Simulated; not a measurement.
**Single-point calculation, with input and output: GaN**

The run: single-point calculation of GaN (P6₃/mmc, 4 atoms in the cell). Method and program: independent-particle optics of PBE with spin-orbit coupling bands, plane waves, PAW.

The structure was built on a prototype by a generator. The geometry comes from this level: r2SCAN. Figures and captions count atoms from 1; the log counts them from 0 in places.

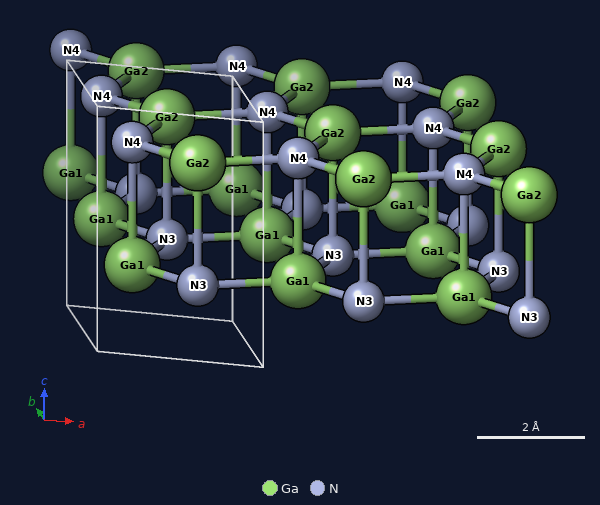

Fig. 1: The input geometry (ball-and-stick view of the cell of the calculation, repeated 3 × 3 × 1, seen slightly off an axis; atoms are numbered from 1 in the order of the input). Near neighbours in the crystal (not all of them lie inside the picture): Ga has 5 N at 1.91 to 2.38 Å; N has 5 Ga at 1.91 to 2.38 Å.

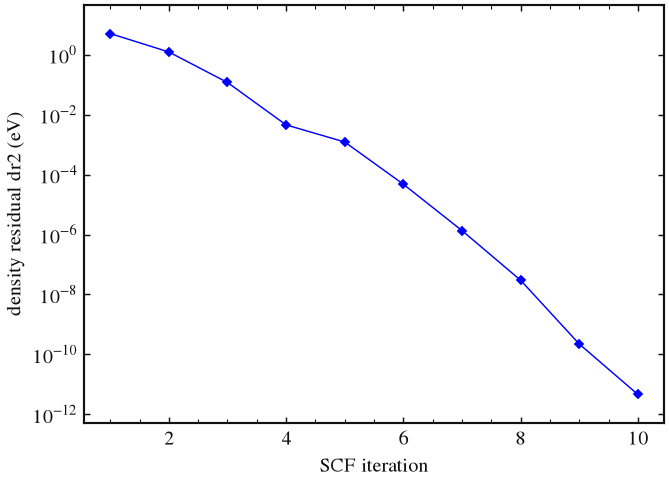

Fig. 2: Convergence of the self-consistent field: density residual dr2 against the SCF iteration. The residual falls at every step.

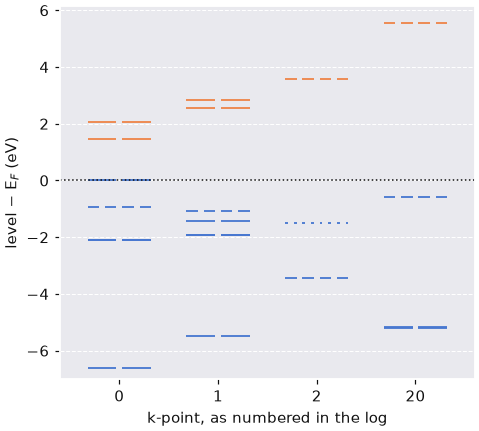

Fig. 3: Kohn–Sham levels near the Fermi level (dotted) at the few k-points that the log prints; levels within 0.02 eV of each other stand side by side. Among these points the highest filled and lowest empty levels are 1.46 eV apart, which is the gap on the mesh.

The input and output of the run follow.

### Input
```yaml
crystal:
  lattice:
    - [3.3000346593, 0.0, 0.0]
    - [-1.6500173297, 2.8579138483, 0.0]
    - [0.0, 0.0, 4.7558752947]
  atoms:
    - { symbol: Ga, position: [0.3333333333, 0.6666666667, 0.25] }
    - { symbol: Ga, position: [0.6666666667, 0.3333333333, 0.75] }
    - { symbol: "N", position: [0.6666666667, 0.3333333333, 0.25] }
    - { symbol: "N", position: [0.3333333333, 0.6666666667, 0.75] }
kpoints:
  mp_grid: { grid: [6, 6, 4] }
hamiltonian:
  xc: pbe
scf:
  occupations: { method: fixed }
  n_extra_bands: 32
magnetization:
  noncollinear: true
  spin_orbit: true
output:
  optics: { e_range: [0, 13], de: 0.05, sigma: 0.1, bands: scf }
```

Launch command:
```bash
dft run input.yaml --threads 4 --pin off --max-ram 3686MiB --backend cpu --events-out ev --progress --plain --runs-dir out
```

### Output
```
scf.n_extra_bands = 32 over 36 filled bands (N_el = 36.0): the run solves 68 bands
Engine: dft, x86_64-unknown-linux-gnu
Pseudopotentials: kind: paw_fr
Pseudopotential: Ga, paw_fr, valence charge 13, recommended cutoff 420 eV (normal), Ga.paw#standard-fr
Pseudopotential: N, paw_fr, valence charge 5, recommended cutoff 420 eV (normal), N.paw#standard-fr
Functional definition: PBE
  parameter kappa = 0.804
  parameter beta = 0.06672455060314922
  exchange = pbe_x(kappa = kappa, mu = beta*pi^2/3)
  correlation = pbe_c(beta = beta)
non-collinear run that drives no moment, with spin-orbit: no starting moment large enough to seed its density (crystal.atoms[].spin), no starting occupations that ask for one, no magnetisation constraint and no magnetic field, so the semilocal B_xc is pinned to zero
Crystal: 4 atoms, lattice volume = 44.854 Å³
Basis set: ecut = 420 eV, 915 PW (Γ)
Bands: 68, of which v1, the nominal top of the filled ones, is band 36 counted from 1 (35 counted from 0)
Symmetry: 24 space group operations + 24 with time reversal
Magnetic group: BNS 194.264 (UNI 1494), of the structure as read, at distance tolerance 3.6e-5 Å
k-points: 21 of 144
Projection manifold: j_resolved (fully-relativistic pseudo-atomic orbitals)
Non-local potential: Ga, projectors of the file, l = 0: 2, l = 1: 4, l = 2: 6, l = 3: 2
Non-local potential: N, projectors of the file, l = 0: 2, l = 1: 4, l = 2: 2
PAW form: soft (Blöchl's): semilocal exchange-correlation on the pseudo side does not see the compensation charge
PAW one-centre angular grid: Ga, 590 points (default); XC on 64 Gauss nodes
PAW one-centre angular grid: N, 110 points (default); XC on 64 Gauss nodes
Initial density: superposition of atomic densities (chi_scale 0.1, normalization cell, long waves kept (reshape's long-wave potential 0.00 eV rms))
Initial wavefunctions: pseudopotential atomic-orbital guess
Functional: x = pbe(κ = 0.804, μ = 0.2195149727645171), c = pbe(β = 0.06672455060314922)
SCF iter   1: F=—  HF=-8336.446174 eV  |F-HF|=—  |Δ(HF+E_count)|=         —  Δρ=1.09e-1  dr2=5.11e0  dr2_m=0.00e0 (ungated)  ethr=3.10e-3  |M|=0.00e0 ∫|m|=0.00e0 μB  |m|>n=0.0e0 m-floor=0.0e0 τ_xc=0.0e0  β_m=0.30  ⟨swp⟩=4.1  Hψ=2639  notcnv=0  defer=576
preconditioner: auto → Resta (q_TF=auto, 2.630 Å⁻¹)  ε∞=2.8  [insulator: Δε(μ)=2.326 eV  Ē_g=24.959 eV  n_scr=20 (ndim 8)  ℏωp=33.3 eV  f_vac=0.000  ε∞_Penn≈2.8]
spin=Noncollinear: Resta preconditioning applied to the charge; magnetization (m_x, m_y, m_z) channels mix plain (no charge-response kernel on spin).
SCF iter   2: F=—  HF=-8335.316231 eV  |F-HF|=—  |Δ(HF+E_count)|=    1.13e0  Δρ=5.83e-2  dr2=1.24e0  dr2_m=0.00e0 (ungated)  ethr=3.10e-3  |M|=0.00e0 ∫|m|=0.00e0 μB  |m|>n=0.0e0 m-floor=0.0e0 τ_xc=0.0e0  β_m=0.44  ⟨swp⟩=2.0  Hψ=957  notcnv=0  defer=574
SCF iter   3: F=—  HF=-8335.029652 eV  |F-HF|=—  |Δ(HF+E_count)|=   2.87e-1  Δρ=2.23e-2  dr2=1.19e-1  dr2_m=0.00e0 (ungated)  ethr=3.10e-3  |M|=0.00e0 ∫|m|=0.00e0 μB  |m|>n=0.0e0 m-floor=0.0e0 τ_xc=0.0e0  β_m=0.67  ⟨swp⟩=2.0  Hψ=612  notcnv=0  defer=586
SCF iter   4: F=—  HF=-8335.021351 eV  |F-HF|=—  |Δ(HF+E_count)|=   8.30e-3  Δρ=3.12e-3  dr2=4.57e-3  dr2_m=0.00e0 (ungated)  ethr=3.29e-4  |M|=0.00e0 ∫|m|=0.00e0 μB  |m|>n=0.0e0 m-floor=0.0e0 τ_xc=0.0e0  β_m=0.59  ⟨swp⟩=2.7  Hψ=1029  notcnv=0  defer=586
SCF iter   5: F=—  HF=-8335.019990 eV  |F-HF|=—  |Δ(HF+E_count)|=   1.36e-3  Δρ=1.85e-3  dr2=1.23e-3  dr2_m=0.00e0 (ungated)  ethr=1.27e-5  |M|=0.00e0 ∫|m|=0.00e0 μB  |m|>n=0.0e0 m-floor=0.0e0 τ_xc=0.0e0  β_m=0.79  ⟨swp⟩=2.0  Hψ=853  notcnv=0  defer=588
SCF iter   6: F=—  HF=-8335.021156 eV  |F-HF|=—  |Δ(HF+E_count)|=   1.17e-3  Δρ=3.61e-4  dr2=4.80e-5  dr2_m=0.00e0 (ungated)  ethr=3.41e-6  |M|=0.00e0 ∫|m|=0.00e0 μB  |m|>n=0.0e0 m-floor=0.0e0 τ_xc=0.0e0  β_m=0.90  ⟨swp⟩=2.7  Hψ=860  notcnv=0  defer=588
SCF iter   7: F=—  HF=-8335.021227 eV  |F-HF|=—  |Δ(HF+E_count)|=   7.13e-5  Δρ=6.33e-5  dr2=1.36e-6  dr2_m=0.00e0 (ungated)  ethr=1.33e-7  |M|=0.00e0 ∫|m|=0.00e0 μB  |m|>n=0.0e0 m-floor=0.0e0 τ_xc=0.0e0  β_m=0.95  ⟨swp⟩=2.0  Hψ=821  notcnv=0  defer=574
SCF iter   8: F=—  HF=-8335.021227 eV  |F-HF|=—  |Δ(HF+E_count)|=   1.36e-7  Δρ=9.88e-6  dr2=3.00e-8  dr2_m=0.00e0 (ungated)  ethr=3.78e-9  |M|=0.00e0 ∫|m|=0.00e0 μB  |m|>n=0.0e0 m-floor=0.0e0 τ_xc=0.0e0  β_m=0.97  ⟨swp⟩=2.2  Hψ=869  notcnv=0  defer=554
SCF iter   9: F=—  HF=-8335.021227 eV  |F-HF|=—  |Δ(HF+E_count)|=   5.34e-8  Δρ=1.06e-6  dr2=2.24e-10  dr2_m=0.00e0 (ungated)  ethr=8.33e-11  |M|=0.00e0 ∫|m|=0.00e0 μB  |m|>n=0.0e0 m-floor=0.0e0 τ_xc=0.0e0  β_m=0.99  ⟨swp⟩=2.0  Hψ=815  notcnv=0  defer=554
SCF iter  10: F=-8335.021227 eV  HF=-8335.021227 eV  |F-HF|=2.55e-11  |Δ(HF+E_count)|=  7.11e-10  Δρ=1.39e-7  dr2=4.62e-12  dr2_m=0.00e0 (ungated)  ethr=1.00e-12  |M|=0.00e0 ∫|m|=0.00e0 μB  |m|>n=0.0e0 m-floor=0.0e0 τ_xc=0.0e0  ⟨swp⟩=9.3  Hψ=4364  notcnv=0
SCF 1 converged in 10 iterations: F = -8335.021227 eV  dr2 = 4.62e-12
  greatest PAW one-centre occupation: 0.995 electrons in one spin orbital (limit 2), on the Ga atom at site 1 (counted from 0), in its partial waves of l = 2
Optics k sum: 0 of 21 k-points
Optics k sum: 2 of 21 k-points
Optics k sum: 3 of 21 k-points
Optics k sum: 4 of 21 k-points
Optics k sum: 5 of 21 k-points
Optics k sum: 6 of 21 k-points
Optics k sum: 7 of 21 k-points
Optics k sum: 8 of 21 k-points
Optics k sum: 9 of 21 k-points
Optics k sum: 10 of 21 k-points
Optics k sum: 11 of 21 k-points
Optics k sum: 12 of 21 k-points
Optics k sum: 13 of 21 k-points
Optics k sum: 14 of 21 k-points
Optics k sum: 15 of 21 k-points
Optics k sum: 16 of 21 k-points
Optics k sum: 17 of 21 k-points
Optics k sum: 18 of 21 k-points
Optics k sum: 19 of 21 k-points
Optics k sum: 20 of 21 k-points
Optics k sum: 21 of 21 k-points
Optics k sum: 0 of 21 k-points
Optics k sum: 2 of 21 k-points
Optics k sum: 3 of 21 k-points
Optics k sum: 4 of 21 k-points
Optics k sum: 5 of 21 k-points
Optics k sum: 6 of 21 k-points
Optics k sum: 7 of 21 k-points
Optics k sum: 8 of 21 k-points
Optics k sum: 9 of 21 k-points
Optics k sum: 10 of 21 k-points
Optics k sum: 11 of 21 k-points
Optics k sum: 12 of 21 k-points
Optics k sum: 13 of 21 k-points
Optics k sum: 14 of 21 k-points
Optics k sum: 15 of 21 k-points
Optics k sum: 16 of 21 k-points
Optics k sum: 17 of 21 k-points
Optics k sum: 18 of 21 k-points
Optics k sum: 19 of 21 k-points
Optics k sum: 20 of 21 k-points
Optics k sum: 21 of 21 k-points
SCF converged after 10 iterations
Magnetization: |M| = 0.0000 μB,  M = (+0.0000, +0.0000, +0.0000) μB
Absolute magnetization: 0.0000 μB (∫|m|)
  site 0: m = (+0.0000, +0.0000, +0.0000) μB, |m| = 0.0000 μB  (R = 0.79 Å)
  site 1: m = (+0.0000, +0.0000, +0.0000) μB, |m| = 0.0000 μB  (R = 0.79 Å)
  site 2: m = (+0.0000, +0.0000, +0.0000) μB, |m| = 0.0000 μB  (R = 0.79 Å)
  site 3: m = (+0.0000, +0.0000, +0.0000) μB, |m| = 0.0000 μB  (R = 0.79 Å)
Free energy (F): -8335.021227 eV
Harris-Foulkes:  -8335.021227 eV  (|F-HF|=2.55e-11)
Internal energy: -8335.021227 eV  (E = F + TS)
E sigma→0 (E₀):  -8335.021227 eV
Fermi energy:    10.583461 eV
--- Per-component energies (eV) ---
  E_band       = -1.924849
  E_kinetic    = 494.958624
  E_local      = -3860.709595  (includes V_loc(G=0)·N_el)
  E_nonlocal   = 950.297392
  E_hartree    = 1779.611178
  E_xc         = -257.410491
  E_vxc        = -268.089435  (∫ρ·V_xc dr)
  E_paw        = -4242.698154  (= ΣΔE_a)
  E_vpaw       = -877.604314  (= ΣTr[D̂ρ^β])
  E_aug_tail   = 0.000088  (compensation charges beyond the density's cutoff)
  E_ewald      = -3199.070269
  E_smearing   = -0.000000  (= −TS)
  E_closure    = 0.000000  (closes the sum)
  Σ components = -8335.021227   (vs F -8335.021227, Δ=0.00e0)
--- Band table (eV; the first three rows and the last of 21) ---
  k-point 0: bands = ["-6.1434", "-6.1434", "-5.2467", "-5.2467", "-3.8833", "-3.8833", "-3.8783", "-3.8783", "-3.7166", "-3.7166", "-3.4832", "-3.4832", "-3.4750", "-3.4750", "-3.4105", "-3.4105", "-3.3163", "-3.3163", "-3.2538", "-3.2538", "-3.1747", "-3.1747", "-1.3343", "-1.3343", "3.9831", "3.9831", "8.4724", "8.4724", "8.4953", "8.4953", "9.6558", "9.6558", "9.6577", "9.6577", "10.5835", "10.5835", "12.0418", "12.0418", "12.6441", "12.6441", "18.8169", "18.8169", "18.9815", "18.9815", "20.2017", "20.2017", "20.8616", "20.8616", "21.0218", "21.0218", "23.0838", "23.0838", "23.4547", "23.4547", "25.6641", "25.6641", "25.6868", "25.6868", "27.4455", "27.4455", "27.6942", "27.6942", "27.7011", "27.7011", "29.3079", "29.3079", "30.6045", "30.6045"]
  k-point 1: bands = ["-5.9333", "-5.9333", "-5.2831", "-5.2831", "-3.8893", "-3.8893", "-3.8831", "-3.8831", "-3.6952", "-3.6952", "-3.5262", "-3.5262", "-3.4731", "-3.4731", "-3.3938", "-3.3938", "-3.2907", "-3.2907", "-3.2106", "-3.2106", "-3.1913", "-3.1913", "-2.0440", "-2.0440", "5.0946", "5.0946", "8.6491", "8.6491", "8.6700", "8.6700", "9.1413", "9.1413", "9.4908", "9.4908", "9.4970", "9.4970", "13.1342", "13.1342", "13.4245", "13.4245", "18.8244", "18.8244", "18.9865", "18.9865", "19.4332", "19.4332", "20.1978", "20.1978", "20.3390", "20.3390", "20.3428", "20.3428", "24.2588", "24.2588", "26.7024", "26.7024", "26.7270", "26.7270", "27.0045", "27.0045", "29.0243", "29.0243", "29.0495", "29.0495", "31.3446", "31.3446", "32.5355", "32.5355"]
  k-point 2: bands = ["-5.5098", "-5.5098", "-5.5098", "-5.5098", "-3.8915", "-3.8915", "-3.8915", "-3.8915", "-3.6100", "-3.6100", "-3.6100", "-3.6100", "-3.4240", "-3.4240", "-3.4240", "-3.4240", "-3.2366", "-3.2366", "-3.2366", "-3.2366", "-2.9306", "-2.9306", "-2.9306", "-2.9306", "7.1457", "7.1457", "7.1457", "7.1457", "9.0743", "9.0743", "9.0743", "9.0743", "9.0892", "9.0892", "9.0892", "9.0892", "14.1508", "14.1508", "14.1508", "14.1508", "18.4602", "18.4602", "18.4602", "18.4602", "19.2508", "19.2508", "19.2508", "19.2508", "19.3827", "19.3827", "19.3827", "19.3827", "25.5401", "25.5401", "25.5401", "25.5401", "29.1160", "29.1160", "29.1160", "29.1160", "29.1368", "29.1368", "29.1368", "29.1368", "32.9670", "32.9670", "32.9670", "32.9670"]
  k-point 20: bands = ["-4.9397", "-4.9397", "-4.7727", "-4.7727", "-3.8209", "-3.8209", "-3.7976", "-3.7976", "-3.6857", "-3.6857", "-3.3783", "-3.3783", "-3.3611", "-3.3611", "-3.3358", "-3.3358", "-3.2468", "-3.2468", "-3.2261", "-3.2261", "-1.7145", "-1.7145", "-1.5308", "-1.5308", "3.4411", "3.4411", "3.4496", "3.4496", "5.3660", "5.3660", "5.4207", "5.4207", "10.0088", "10.0088", "10.0147", "10.0147", "16.1205", "16.1205", "16.1239", "16.1239", "18.1483", "18.1483", "18.1725", "18.1725", "18.6557", "18.6557", "18.6645", "18.6645", "22.5956", "22.5956", "22.7782", "22.7782", "24.8443", "24.8443", "24.8669", "24.8669", "29.5656", "29.5656", "29.5791", "29.5791", "30.5255", "30.5255", "30.7031", "30.7031", "35.5826", "35.5826", "35.5881", "35.5881"]
```

### File optics_head.txt
```
# E[eV]	eps2_xx	eps2_yy	eps2_zz	eps2_xy	eps2_xz	eps2_yz	eps1_xx	eps1_yy	eps1_zz	eps1_xy	eps1_xz	eps1_yz	loss_summed_bands_xx	loss_summed_bands_yy	loss_summed_bands_zz
# format = dft-optics/6
# eps_inf(xx yy zz) = 6.039405 6.039405 7.167083
# eps_inf_bands = summed_by_request
# eps_inf_summed_bands(xx yy zz) = 6.039405 6.039405 7.167083
# k_sum = mesh_cells
# eps2_relative_error = 0.0013
# eps_inf_relative_error = 0.0037
# f_sum_n_eff(xx yy zz) = 13.965751 13.965751 13.653660 of n_electrons = 36.000000
# f_sum_n_eff_momentum_only(xx yy zz) = 13.645433 13.645433 13.187659
# loss_f_sum_n_eff(xx yy zz) = 13.966218 13.966218 13.654563
# perfect_screening_sum(xx yy zz) = 0.834421 0.834421 0.860473
# perfect_screening_sum_on_rows(xx yy zz) = 0.834421 0.834421 0.860473
# the maxima of the summed bands' own loss function (the loss_summed_bands columns) are measured between the rows too: peak_sampling_summed_bands says what part of their heights the rows count for, and missed_extrema_summed_bands lists those of which they count for under four fifths, the half width
# peak_sampling_summed_bands_xx(least_part_sampled least_sampled_at_ev n_extrema n_missed) = 9.978385e-1 8.333539820465727 12 0
# peak_sampling_summed_bands_yy(least_part_sampled least_sampled_at_ev n_extrema n_missed) = 9.978385e-1 8.333539820465733 12 0
# peak_sampling_summed_bands_zz(least_part_sampled least_sampled_at_ev n_extrema n_missed) = 9.981026e-1 12.969160504572335 10 0
# n_bands = 68
# the loss_summed_bands columns' heights are not shown to be converged in n_bands (the SCF's count)
# valid_up_to_ev = 19.721014
# least_direct_gap_ev = 1.458306e0 at k(fractional) = 0.000000 0.000000 0.000000, k_point = 0, channel = 0, bands = 35 36 (counted from 0)
# evaluated_top_ev = 41.050000
# all_electron_strengths = true
```

### Summary

- outcome: converged
- space group (tolerance 0.01 Å): P6₃/mmc (194)
- electrons treated: 36
- free energy: −8335.0212 eV
- Fermi energy: 10.583 eV
- gap on the k-point mesh: 1.46 eV
- net moment of the cell: 0.00 μB
- integrated absolute moment: 0.00 μB
- hardware: 4 threads of Intel Xeon @ 2.50GHz (Skylake/Cascade Lake), 189 GiB of memory available, shared host
- wall time: 5.3 min (CPU time 9.3 min)
- peak memory: 1 GiB
